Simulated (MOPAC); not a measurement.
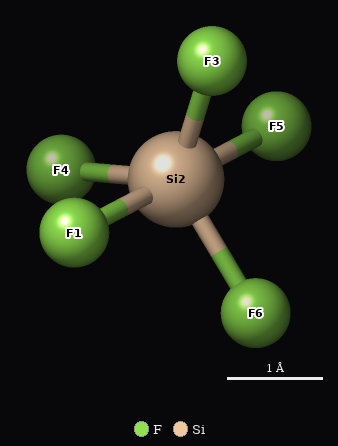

*The input geometry (ball-and-stick view, seen at a tilt; atoms are numbered from 1 in the order of the input).*

Bond lengths as drawn: F–Si 1.60 to 1.67 Å.

Geometry relaxation, with input and output: SiF₅ (charge −1)

SiF₅, charge −1, computed with PM6, closed shell (MOPAC 23.2.5).

The atoms were displaced at random from an optimised geometry.

**Input file (mol.mop)**
```
PM6 PRECISE DISP MULLIK CHARGE=-1 GNORM=0.02 CYCLES=300 AUX(PRECISION=9) THREADS=1
F5Si, PM6

F     -0.736452    -1.104186     1.021264
Si    -0.014662     0.002691    -0.000522
F     -1.449186     0.594028    -0.401990
F      0.663361    -1.207855    -0.854159
F      0.710641     1.097110    -1.026036
F      0.815858     0.622873     1.273094
```

Run as:
```bash
mopac mol.mop
```

**What the program printed**
```
MOPAC v23.2.5
PM6 CALCULATION RESULTS

 *  PM6        - The PM6 Hamiltonian to be used
 *
 *
 *
 *                 CHARGE ON SYSTEM = -1
 *
 *
 *
 *  PRECISE    - TIGHTER CRITERIA TO BE USED
 *  THREADS=1  - MULTI-THREADING NOT USED
 *  CYCLES=    - DO A MAXIMUM OF 300 STEPS
 *  GNORM      - EXIT WHEN GRADIENT NORM DROPS BELOW 0.020
 *  AUX        - OUTPUT AUXILIARY INFORMATION
 *  DISP       - PRINT DISPERSION AND HYDROGEN BOND ENERGIES
 *  MULLIK     - THE MULLIKEN ANALYSIS TO BE PERFORMED
PM6 PRECISE DISP MULLIK CHARGE=-1 GNORM=0.02 CYCLES=300 AUX(PRECISION=9) THREADS=1
 F5Si, PM6

   ATOM   CHEMICAL          X               Y               Z
  NUMBER   SYMBOL      (ANGSTROMS)     (ANGSTROMS)     (ANGSTROMS)

     1       F         -0.73645200  *  -1.10418600  *   1.02126400  *
     2      Si         -0.01466200  *   0.00269100  *  -0.00052200  *
     3       F         -1.44918600  *   0.59402800  *  -0.40199000  *
     4       F          0.66336100  *  -1.20785500  *  -0.85415900  *
     5       F          0.71064100  *   1.09711000  *  -1.02603600  *
     6       F          0.81585800  *   0.62287300  *   1.27309400  *

          CARTESIAN COORDINATES

    NO.       ATOM           X           Y           Z

     1         F         -0.7365     -1.1042      1.0213
     2        Si         -0.0147      0.0027     -0.0005
     3         F         -1.4492      0.5940     -0.4020
     4         F          0.6634     -1.2079     -0.8542
     5         F          0.7106      1.0971     -1.0260
     6         F          0.8159      0.6229      1.2731

           Empirical Formula: F5 Si  =     6 atoms

      MOLECULAR POINT GROUP   :   C1

      RHF CALCULATION, NO. OF DOUBLY OCCUPIED LEVELS = 20

          Geometry optimization using EF

          DIAGONAL MATRIX USED AS START HESSIAN
```

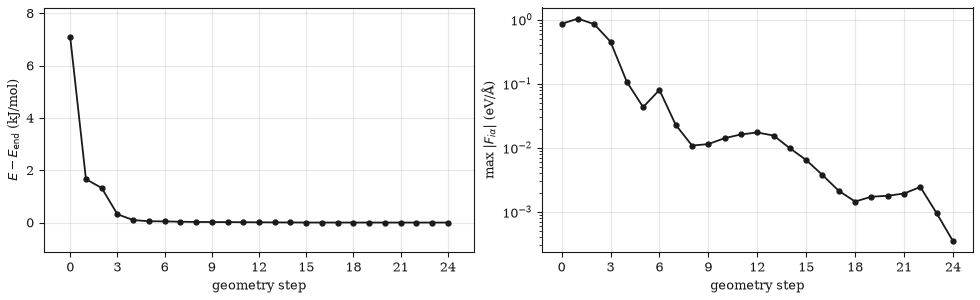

*Progress of the relaxation, step by step (steps are counted from 0).*

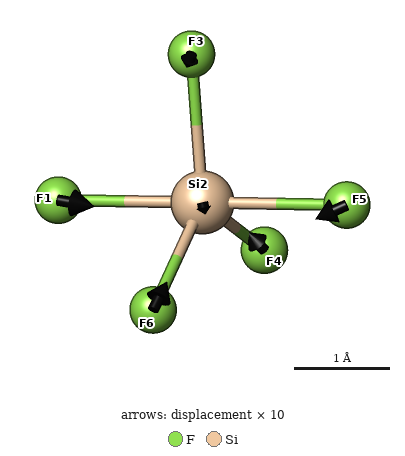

*The starting structure with the displacements as black arrows, magnified 10 times (ball-and-stick view, seen at a tilt). The two geometries are laid on each other by the best rigid fit.*

The energy falls by 7.09 kJ/mol in 24 geometry steps. The largest force component goes from 0.86 to 0.00035 eV/Å. F1 moves most after the best rigid fit: 0.042 Å. By element the largest moves are F 0.042 Å, Si 0.013 Å. Among the contacts that change: Si2–F6 1.642 → 1.600 Å, F1–Si2 1.670 → 1.632 Å, Si2–F4 1.629 → 1.600 Å. (Atoms are counted from 1 in the order of the input.)

```
 CYCLE:     1 TIME:   0.008 TIME LEFT:  2.00D  GRAD.:    49.567 HEAT: -514.9493
 CYCLE:     2 TIME:   0.000 TIME LEFT:  2.00D  GRAD.:    31.682 HEAT: -516.2466
 CYCLE:     3 TIME:   0.008 TIME LEFT:  2.00D  GRAD.:    26.946 HEAT: -516.3269
 CYCLE:     4 TIME:   0.000 TIME LEFT:  2.00D  GRAD.:    13.052 HEAT: -516.5669
 CYCLE:     5 TIME:   0.000 TIME LEFT:  2.00D  GRAD.:     4.929 HEAT: -516.6199
 CYCLE:     6 TIME:   0.008 TIME LEFT:  2.00D  GRAD.:     1.775 HEAT: -516.6310
 CYCLE:     7 TIME:   0.000 TIME LEFT:  2.00D  GRAD.:     2.634 HEAT: -516.6319
 CYCLE:     8 TIME:   0.000 TIME LEFT:  2.00D  GRAD.:     1.125 HEAT: -516.6354
 CYCLE:     9 TIME:   0.008 TIME LEFT:  2.00D  GRAD.:     0.605 HEAT: -516.6374
 CYCLE:    10 TIME:   0.000 TIME LEFT:  2.00D  GRAD.:     0.548 HEAT: -516.6382
 CYCLE:    11 TIME:   0.000 TIME LEFT:  2.00D  GRAD.:     0.544 HEAT: -516.6389
 CYCLE:    12 TIME:   0.008 TIME LEFT:  2.00D  GRAD.:     0.617 HEAT: -516.6397
 CYCLE:    13 TIME:   0.000 TIME LEFT:  2.00D  GRAD.:     0.650 HEAT: -516.6405
 CYCLE:    14 TIME:   0.000 TIME LEFT:  2.00D  GRAD.:     0.607 HEAT: -516.6414
 CYCLE:    15 TIME:   0.008 TIME LEFT:  2.00D  GRAD.:     0.465 HEAT: -516.6420
 CYCLE:    16 TIME:   0.000 TIME LEFT:  2.00D  GRAD.:     0.302 HEAT: -516.6425
 CYCLE:    17 TIME:   0.000 TIME LEFT:  2.00D  GRAD.:     0.158 HEAT: -516.6427
 CYCLE:    18 TIME:   0.000 TIME LEFT:  2.00D  GRAD.:     0.099 HEAT: -516.6427
 CYCLE:    19 TIME:   0.008 TIME LEFT:  2.00D  GRAD.:     0.093 HEAT: -516.6428
 CYCLE:    20 TIME:   0.000 TIME LEFT:  2.00D  GRAD.:     0.093 HEAT: -516.6428
 CYCLE:    21 TIME:   0.000 TIME LEFT:  2.00D  GRAD.:     0.092 HEAT: -516.6428
 CYCLE:    22 TIME:   0.008 TIME LEFT:  2.00D  GRAD.:     0.103 HEAT: -516.6429
 CYCLE:    23 TIME:   0.000 TIME LEFT:  2.00D  GRAD.:     0.098 HEAT: -516.6429
 CYCLE:    24 TIME:   0.000 TIME LEFT:  2.00D  GRAD.:     0.039 HEAT: -516.6429
 CYCLE:    25 TIME:   0.000 TIME LEFT:  2.00D  GRAD.:     0.016 HEAT: -516.6429

     GRADIENT =  0.01592 IS LESS THAN CUTOFF =  0.02000

 -------------------------------------------------------------------------------
 PM6 PRECISE DISP MULLIK CHARGE=-1 GNORM=0.02 CYCLES=300 AUX(PRECISION=9) THREADS=1
 F5Si, PM6

     GEOMETRY OPTIMISED USING EIGENVECTOR FOLLOWING (EF).
     SCF FIELD WAS ACHIEVED

                              PM6 CALCULATION

          FINAL HEAT OF FORMATION =       -516.64292 KCAL/MOL =   -2161.63397 KJ/MOL

          TOTAL ENERGY            =     -56277.32804 KCAL/MOL = ELECTRONIC ENERGY + CORE-CORE REPULSION
          ENERGY OF ATOMS         =      55760.68513 KCAL/MOL
                              SUM =       -516.64292 KCAL/MOL
          DISPERSION ENERGY       =          0.00000 KCAL/MOL
                              SUM =       -516.64292 KCAL/MOL = FINAL HEAT OF FORMATION

          TOTAL ENERGY            =      -2440.41592 EV
          ELECTRONIC ENERGY       =      -5828.56881 EV
          CORE-CORE REPULSION     =       3388.15289 EV
          COSMO AREA              =        104.95 SQUARE ANGSTROMS
          COSMO VOLUME            =         92.28 CUBIC ANGSTROMS

          GRADIENT NORM           =          0.01592          =       0.00650 PER ATOM
          IONIZATION POTENTIAL    =          8.181043 EV
          HOMO LUMO ENERGIES (EV) =         -8.181  5.961
          NO. OF FILLED LEVELS    =         20
          MOLECULAR WEIGHT        =        123.0775         POINT GROUP:  D3h

          MOLECULAR DIMENSIONS (Angstroms)

            Atom       Atom       Distance
            F     5    F     1     3.26380
            F     4    F     3     2.77094
            F     6    F     3     2.39968

          SCF CALCULATIONS        =         28

          WALL-CLOCK TIME         =      0.070 SECONDS
          COMPUTATION TIME        =      0.072 SECONDS

   ATOM   CHEMICAL          X               Y               Z
  NUMBER   SYMBOL      (ANGSTROMS)     (ANGSTROMS)     (ANGSTROMS)

     1       F         -0.71313852  *  -1.07974783  *   0.99683767  *
     2      Si         -0.00221002  *   0.00085527  *   0.00187925  *
     3       F         -1.43936736  *   0.58034891  *  -0.39574300  *
     4       F          0.63843859  *  -1.19774023  *  -0.84208124  *
     5       F          0.70882749  *   1.08129582  *  -0.99320397  *
     6       F          0.79432197  *   0.62004534  *   1.24344396  *

                             CARTESIAN COORDINATES

   1    F       -0.713138522    -1.079747833     0.996837673
   2   Si       -0.002210018     0.000855266     0.001879252
   3    F       -1.439367363     0.580348906    -0.395742997
   4    F        0.638438594    -1.197740232    -0.842081244
   5    F        0.708827485     1.081295815    -0.993203974
   6    F        0.794321973     0.620045335     1.243443964

           Empirical Formula: F5 Si  =     6 atoms

      MOLECULAR POINT GROUP   :   D3h

                  EIGENVALUES
 -35.59712 -35.59696 -34.95921 -34.69048 -34.07165 -13.11110 -11.08369 -11.08368
 -11.01725 -11.01715 -10.99006 -10.62471 -10.56248 -10.56246  -9.62780  -9.31842
  -9.31831  -8.90274  -8.90260  -8.18104   5.96100   6.25328   6.25331   6.42656
   6.42674   8.95562   9.21073   9.21917   9.21931

              NET ATOMIC CHARGES AND DIPOLE CONTRIBUTIONS

  ATOM NO.   TYPE          CHARGE      No. of ELECS.   s-Pop       p-Pop       d-Pop
    1          F          -0.360551        7.3606     1.93800     5.42255
    2         Si           0.582720        3.4173     0.78835     0.99055     1.63838
    3          F          -0.287199        7.2872     1.93441     5.35278
    4          F          -0.287204        7.2872     1.93441     5.35279
    5          F          -0.360566        7.3606     1.93801     5.42256
    6          F          -0.287200        7.2872     1.93441     5.35278
 DIPOLE           X         Y         Z       TOTAL
 POINT-CHG.    -0.000     0.000     0.000     0.000
 HYBRID        -0.000     0.000     0.000     0.000
 SUM           -0.000     0.000     0.000     0.000

          ATOMIC ORBITAL ELECTRON POPULATIONS

     Atom    s        px        py        pz      x^2-y^2     xz        z^2       yz        xy
    1  F   1.93800   1.84695   1.77863   1.79696
    2 Si   0.78835   0.32366   0.33496   0.33193   0.28893   0.34276   0.26825   0.39253   0.34591
    3  F   1.93441   1.63294   1.84982   1.87002
    4  F   1.93441   1.83508   1.71538   1.80233
    5  F   1.93801   1.84694   1.77868   1.79694
    6  F   1.93441   1.80772   1.84401   1.70105

           MULLIKEN POPULATION ANALYSIS

        MULLIKEN POPULATIONS AND CHARGES

      NO.  ATOM   POPULATION      CHARGE
        1    F     7.400133     -0.400133
        2   Si     3.204963      0.795037
        3    F     7.331584     -0.331584
        4    F     7.331589     -0.331589
        5    F     7.400146     -0.400146
        6    F     7.331585     -0.331585

 *                    *
 * JOB ENDED NORMALLY *
 *                    *

 TOTAL JOB TIME:             0.07 SECONDS

 == MOPAC DONE ==
```

**Trajectory as extended XYZ (Å, eV, eV/Å), 17 of the 25 frames kept, from step=0 to step=24**
```
6
Properties=species:S:1:pos:R:3:forces:R:3 step=0 energy=-22.33031
F    -0.7365   -1.1042    1.0213    0.4128   0.6519  -0.6296
Si   -0.0147    0.0027   -0.0005    0.8256  -0.1865   0.4583
F    -1.4492    0.5940   -0.4020    0.1527  -0.1042   0.0608
F     0.6634   -1.2079   -0.8542   -0.4151   0.5636   0.4010
F     0.7106    1.0971   -1.0260   -0.3767  -0.5604   0.5701
F     0.8159    0.6229    1.2731   -0.5993  -0.3643  -0.8606
6
Properties=species:S:1:pos:R:3:forces:R:3 step=2 energy=-22.39005
F    -0.7264   -1.0806    0.9892    0.0648   0.0889  -0.0738
Si   -0.0016   -0.0009   -0.0104   -0.2568   0.0387   0.8510
F    -1.4418    0.5853   -0.3874   -0.0581  -0.0093  -0.0785
F     0.6527   -1.1853   -0.8237    0.1443  -0.3935  -0.2943
F     0.6978    1.0714   -0.9869    0.1881   0.3482  -0.3323
F     0.8061    0.6155    1.2328   -0.0822  -0.0730  -0.0721
6
Properties=species:S:1:pos:R:3:forces:R:3 step=3 energy=-22.40046
F    -0.7269   -1.0805    0.9874   -0.0040  -0.0290   0.0359
Si   -0.0086    0.0024    0.0054    0.4533  -0.0622  -0.0157
F    -1.4399    0.5832   -0.3895   -0.1315   0.0640  -0.0374
F     0.6555   -1.1963   -0.8354   -0.1252   0.1226   0.0869
F     0.7006    1.0783   -1.0021   -0.0480  -0.0419   0.0582
F     0.8076    0.6175    1.2447   -0.1446  -0.0534  -0.1279
6
Properties=species:S:1:pos:R:3:forces:R:3 step=4 energy=-22.40276
F    -0.7272   -1.0822    0.9908    0.0322   0.0376  -0.0256
Si   -0.0012    0.0005    0.0062   -0.1071   0.0051  -0.1023
F    -1.4430    0.5858   -0.3922    0.1042  -0.0400   0.0349
F     0.6536   -1.1932   -0.8330   -0.0184  -0.0177   0.0064
F     0.7000    1.0794   -0.9997   -0.0215  -0.0068   0.0168
F     0.8045    0.6150    1.2381    0.0107   0.0218   0.0698
6
Properties=species:S:1:pos:R:3:forces:R:3 step=6 energy=-22.40328
F    -0.7260   -1.0799    0.9893    0.0236   0.0171  -0.0096
Si   -0.0019    0.0021    0.0036    0.0303  -0.0801   0.0223
F    -1.4404    0.5837   -0.3902   -0.0079   0.0102  -0.0072
F     0.6525   -1.1955   -0.8335   -0.0345   0.0135   0.0109
F     0.6992    1.0791   -0.9992    0.0122   0.0349  -0.0237
F     0.8035    0.6153    1.2409   -0.0237   0.0044   0.0074
6
Properties=species:S:1:pos:R:3:forces:R:3 step=8 energy=-22.40352
F    -0.7245   -1.0786    0.9898    0.0092  -0.0055   0.0065
Si   -0.0001    0.0007    0.0033   -0.0022   0.0109  -0.0052
F    -1.4390    0.5833   -0.3905    0.0091  -0.0017  -0.0043
F     0.6502   -1.1969   -0.8343   -0.0101  -0.0041  -0.0039
F     0.6988    1.0815   -1.0003    0.0013  -0.0019   0.0087
F     0.8011    0.6152    1.2428   -0.0073   0.0023  -0.0018
6
Properties=species:S:1:pos:R:3:forces:R:3 step=9 energy=-22.40355
F    -0.7235   -1.0782    0.9908    0.0094  -0.0043   0.0033
Si    0.0004    0.0004    0.0030   -0.0115   0.0087  -0.0017
F    -1.4382    0.5831   -0.3912    0.0038  -0.0025  -0.0045
F     0.6489   -1.1978   -0.8352   -0.0065  -0.0008  -0.0029
F     0.6987    1.0823   -0.9999    0.0059  -0.0040   0.0087
F     0.8000    0.6153    1.2433   -0.0011   0.0029  -0.0028
6
Properties=species:S:1:pos:R:3:forces:R:3 step=10 energy=-22.40358
F    -0.7224   -1.0779    0.9919    0.0081  -0.0037   0.0014
Si    0.0005    0.0002    0.0028   -0.0142   0.0017  -0.0012
F    -1.4374    0.5828   -0.3922   -0.0048  -0.0026  -0.0039
F     0.6475   -1.1983   -0.8362   -0.0050   0.0025  -0.0011
F     0.6989    1.0829   -0.9987    0.0118  -0.0019   0.0040
F     0.7991    0.6156    1.2433    0.0041   0.0040   0.0008
6
Properties=species:S:1:pos:R:3:forces:R:3 step=12 energy=-22.40365
F    -0.7191   -1.0782    0.9952    0.0048   0.0018  -0.0034
Si   -0.0005   -0.0003    0.0025   -0.0027  -0.0044   0.0012
F    -1.4368    0.5821   -0.3955   -0.0173  -0.0050   0.0011
F     0.6441   -1.1987   -0.8388   -0.0049   0.0053   0.0021
F     0.7008    1.0836   -0.9951    0.0174   0.0015  -0.0047
F     0.7981    0.6169    1.2427    0.0027   0.0008   0.0036
6
Properties=species:S:1:pos:R:3:forces:R:3 step=14 energy=-22.40372
F    -0.7155   -1.0785    0.9976   -0.0003   0.0030  -0.0013
Si   -0.0021   -0.0001    0.0022    0.0099   0.0028  -0.0009
F    -1.4383    0.5803   -0.3982   -0.0098  -0.0043   0.0062
F     0.6401   -1.1980   -0.8408   -0.0021   0.0007  -0.0005
F     0.7049    1.0835   -0.9922    0.0085   0.0000  -0.0042
F     0.7977    0.6181    1.2425   -0.0062  -0.0022   0.0007
6
Properties=species:S:1:pos:R:3:forces:R:3 step=15 energy=-22.40374
F    -0.7142   -1.0781    0.9974   -0.0012  -0.0016   0.0032
Si   -0.0020    0.0010    0.0018   -0.0005   0.0029  -0.0020
F    -1.4400    0.5785   -0.3976    0.0065   0.0020   0.0034
F     0.6384   -1.1977   -0.8413    0.0027  -0.0021  -0.0041
F     0.7079    1.0832   -0.9924   -0.0022  -0.0028   0.0025
F     0.7968    0.6182    1.2433   -0.0053   0.0016  -0.0031
6
Properties=species:S:1:pos:R:3:forces:R:3 step=16 energy=-22.40375
F    -0.7144   -1.0781    0.9976   -0.0004  -0.0006   0.0014
Si   -0.0019    0.0007    0.0018    0.0002   0.0005  -0.0008
F    -1.4395    0.5788   -0.3976    0.0019   0.0013   0.0030
F     0.6387   -1.1979   -0.8414    0.0015  -0.0006  -0.0024
F     0.7074    1.0833   -0.9923    0.0005  -0.0018   0.0004
F     0.7967    0.6182    1.2431   -0.0038   0.0012  -0.0015
6
Properties=species:S:1:pos:R:3:forces:R:3 step=18 energy=-22.40375
F    -0.7143   -1.0780    0.9978    0.0013  -0.0009  -0.0007
Si   -0.0019    0.0005    0.0016   -0.0009  -0.0013   0.0006
F    -1.4393    0.5790   -0.3972   -0.0010   0.0014   0.0006
F     0.6387   -1.1980   -0.8420    0.0000   0.0009   0.0003
F     0.7076    1.0831   -0.9921    0.0015  -0.0009  -0.0012
F     0.7960    0.6186    1.2430   -0.0008   0.0009   0.0005
6
Properties=species:S:1:pos:R:3:forces:R:3 step=20 energy=-22.40375
F    -0.7139   -1.0783    0.9978    0.0018  -0.0016  -0.0010
Si   -0.0020    0.0005    0.0016   -0.0003   0.0005   0.0006
F    -1.4395    0.5791   -0.3966    0.0002   0.0017  -0.0009
F     0.6385   -1.1979   -0.8424   -0.0008   0.0001   0.0013
F     0.7085    1.0825   -0.9922   -0.0006  -0.0009  -0.0007
F     0.7953    0.6192    1.2430   -0.0001   0.0002   0.0007
6
Properties=species:S:1:pos:R:3:forces:R:3 step=21 energy=-22.40376
F    -0.7137   -1.0788    0.9975    0.0015  -0.0017  -0.0007
Si   -0.0021    0.0006    0.0017    0.0005   0.0019   0.0001
F    -1.4396    0.5794   -0.3962    0.0011   0.0013  -0.0010
F     0.6385   -1.1977   -0.8425   -0.0010  -0.0007   0.0012
F     0.7088    1.0820   -0.9925   -0.0017  -0.0008   0.0001
F     0.7949    0.6195    1.2431   -0.0004  -0.0001   0.0004
6
Properties=species:S:1:pos:R:3:forces:R:3 step=22 energy=-22.40376
F    -0.7134   -1.0793    0.9972    0.0008  -0.0012  -0.0002
Si   -0.0022    0.0007    0.0018    0.0009   0.0025  -0.0003
F    -1.4396    0.5799   -0.3959    0.0013   0.0007  -0.0007
F     0.6385   -1.1976   -0.8423   -0.0007  -0.0012   0.0007
F     0.7090    1.0815   -0.9929   -0.0018  -0.0005   0.0006
F     0.7946    0.6199    1.2433   -0.0005  -0.0003   0.0000
6
Properties=species:S:1:pos:R:3:forces:R:3 step=24 energy=-22.40376
F    -0.7131   -1.0797    0.9968   -0.0001   0.0000   0.0001
Si   -0.0022    0.0009    0.0019    0.0002   0.0003  -0.0002
F    -1.4394    0.5803   -0.3957    0.0001   0.0000   0.0000
F     0.6384   -1.1977   -0.8421    0.0000  -0.0004   0.0000
F     0.7088    1.0813   -0.9932   -0.0002   0.0001   0.0002
F     0.7943    0.6200    1.2434   -0.0001   0.0000  -0.0001
```

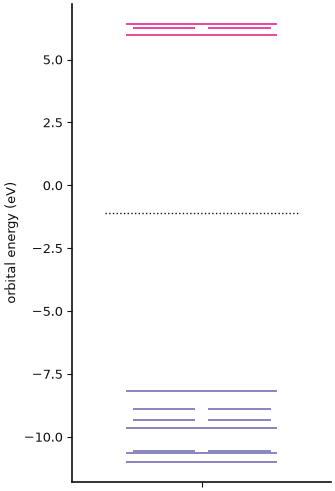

*Orbital energies near the frontier; the dotted line parts filled from empty levels, and levels within 0.02 eV of each other stand side by side.*

Highest filled −8.18 eV, lowest empty 5.96 eV, 14.14 eV apart.

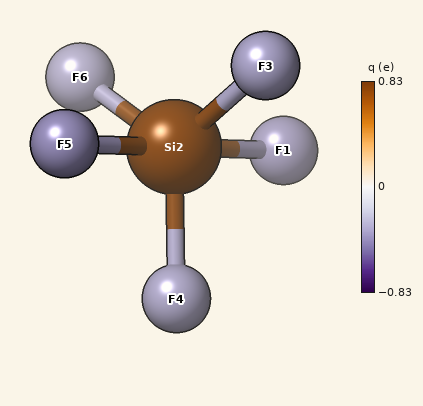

*Mulliken charges, as the colour of each atom (ball-and-stick view, seen at a tilt; atoms are numbered from 1 in the order of the input).*

By element: F −0.40 to −0.33 and Si +0.80 e.

**Summary**

| quantity | value |
| --- | --- |
| outcome | converged |
| total energy | −89.683631 hartree |
| dispersion energy | 0.000000 hartree |
| heat of formation | −516.64 kcal/mol |
| basis functions | 29 |
| largest force | 0.000 eV/Å |
| HOMO | −8.18 eV |
| LUMO | 5.96 eV |
| hardware | 1 thread of Arm Neoverse V1, 24 GiB of memory available, shared host |
| peak memory | 0.085 GiB |

MOPAC's energies along a path are heats of formation.
